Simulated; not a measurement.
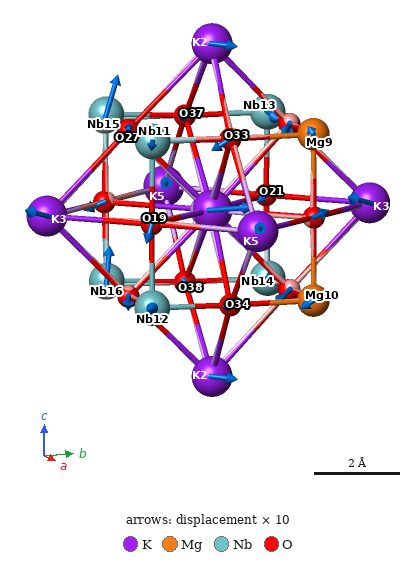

A relaxation of a defect cell of composition K8Mg2Nb6O24. The starting structure is drawn faded, the final one solid; blue arrows show the displacements, magnified 10 times.

A ball-and-stick model of the atoms within 4.2 Å of the atom that moves most (axes of the cell of the calculation), seen slightly off an axis.

Computed with DFT, PBEsol, PAW, plane waves. Settings: plane-wave cutoff 420 eV; k-point mesh 1 × 1 × 1; mesh shifted by (0.25, 0.25, 0.25); collinear spin; atoms relaxed in a fixed cell; force threshold 0.03 eV/Å; at most 80 steps.

### What happened in the run?

After 9 geometry steps the energy has fallen by 0.504 eV per cell of the calculation. Largest force component: 1.3 eV/Å at the start, 0.028 eV/Å at the end. The largest move is that of a K atom, 0.12 Å roughly along [1 1 0]. By element the largest moves are K 0.12 Å, Nb 0.11 Å, O 0.08 Å, Mg 0.04 Å. The lattice vectors keep their values. Some distances before and after: K–O 2.744 → 2.917 Å, K–Nb 3.422 → 3.557 Å, Nb–O 1.979 → 2.108 Å, K–O 2.883 → 2.755 Å. Cost: 98 s on 7 threads of Arm Neoverse-V2, peak memory 1.5 GiB.

Limits of the set-up: the periodic images lie only 8.0 Å apart, so the values are limited by the cell's size.
